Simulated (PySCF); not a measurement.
**C₇H₁₃FSSi (SMILES CC#CC[C@H](F)[SiH2]SCC): density, localisation and related maps**

| atom | x (Å) | y (Å) | z (Å) |
| --- | --- | --- | --- |
| C | -2.9150 | 1.2189 | -1.3495 |
| C | -2.5536 | 0.1505 | -0.4446 |
| C | -2.2534 | -0.7350 | 0.3055 |
| C | -1.8527 | -1.8169 | 1.1829 |
| C | -0.4238 | -2.2519 | 0.8611 |
| F | -0.0446 | -3.2223 | 1.7838 |
| Si | 0.8465 | -0.8241 | 0.9615 |
| S | 1.0932 | -0.0527 | -1.0139 |
| C | 1.9105 | 1.5456 | -0.6526 |
| C | 3.3327 | 1.3778 | -0.1596 |
| H | -2.7430 | 2.1863 | -0.8780 |
| H | -2.3077 | 1.1517 | -2.2518 |
| H | -3.9675 | 1.1405 | -1.6212 |
| H | -2.5372 | -2.6636 | 1.0679 |
| H | -1.8936 | -1.4854 | 2.2252 |
| H | -0.3955 | -2.7501 | -0.1147 |
| H | 0.3536 | 0.2544 | 1.8158 |
| H | 2.0992 | -1.3729 | 1.4770 |
| H | 1.8904 | 2.0862 | -1.5975 |
| H | 1.2944 | 2.0720 | 0.0746 |
| H | 3.8005 | 2.3537 | -0.0431 |
| H | 3.3500 | 0.8673 | 0.8006 |
| H | 3.9118 | 0.7971 | -0.8734 |

Geometry: GFN2-xTB.

All numbers below come from PBE0/pcSseg-1, SCF density, gas phase, non-relativistic in PySCF.

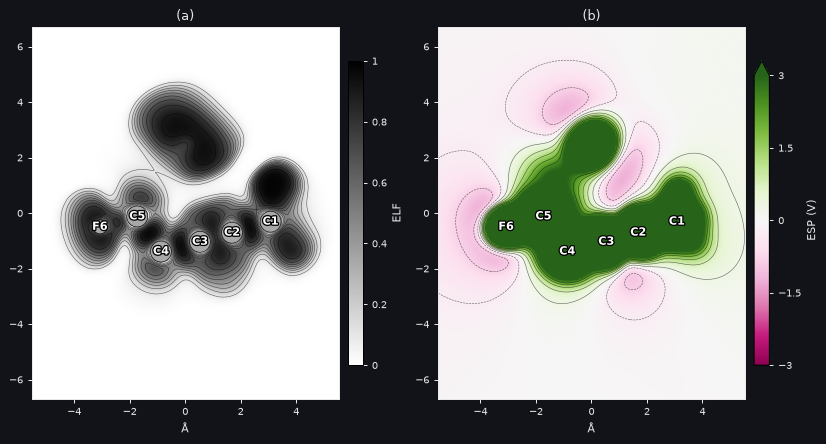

Figure 1. (a) ELF; (b) electrostatic potential on the plane of atoms C3, C4 and C5. Grey discs cover the atomic cores in the ELF map.

> Describe what can be read from this map.

The section cuts through C and F sites. C–C (1.20 Å): the ELF peaks at about 0.80 between the atoms; a multiple bond. C–F (1.39 Å): the ELF peaks at about 0.85 between the atoms: a polar covalent bond. The ELF also peaks beside F6 and S8, away from the bonds: lone-pair regions. In this plane, outside the dense part of the molecule, the potential is most negative (−1.2 V) near S8, which lies off the plane.

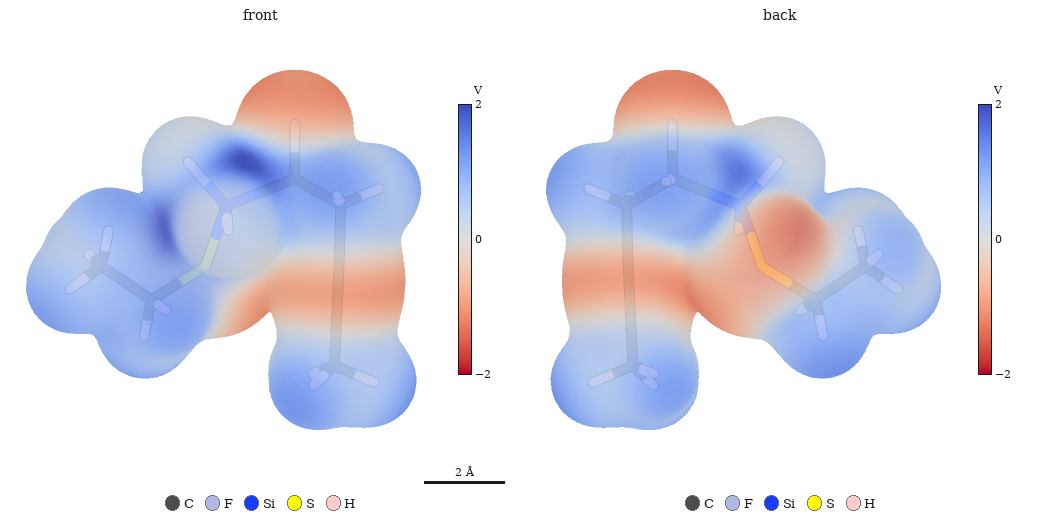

Figure 2. The electrostatic potential painted on the density surface at 0.004 e/bohr³, seen from the front and from behind; the colour scale runs from red (negative) to blue (positive).

> Which sites attract a positive test charge, and which a negative one?

A positive charge is drawn to the negative regions and a negative charge to the positive ones. The most negative region (about −1.2 V, or −28 kcal/mol for a unit charge) lies over C2, F6 and S8, the most positive (about +1.8 V, or +42 kcal/mol for a unit charge) over Si7.

Time and hardware: the PBE0/pcSseg-1 NMR shielding run behind this (23 atoms in its input) took 70 s of wall time on one thread of Intel Xeon 6975P-C, with a peak memory of 1.1 GiB. The host was shared with other jobs, which can slow a run.
